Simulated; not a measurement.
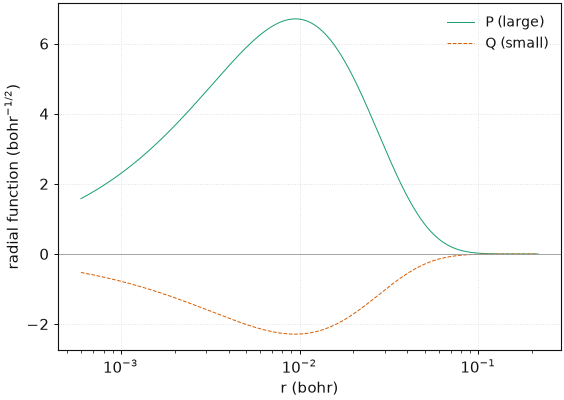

The polonium ion Po⁷⁹⁺; electrons: [He] 2s2 2p1 (2p1/2: 1). Theory: Dirac Kohn-Sham, LB94 model potential, spin-unpolarised, spherical densities, finite nucleus (computed with the in-house radial solver).

The plot shows the large and small radial components of the 1s1/2 spinor.

Question: What does the plot show?

Answer: The spinor has κ = −1: the large component has l = 0 and 0 radial nodes, the small one has l = 1. The small component carries 10 % of the norm; ⟨r⟩ = 0.0155 bohr and the eigenvalue is −103.5 keV.

Cost: the run behind this took 0.02 s of wall time on one thread (processor not recorded).
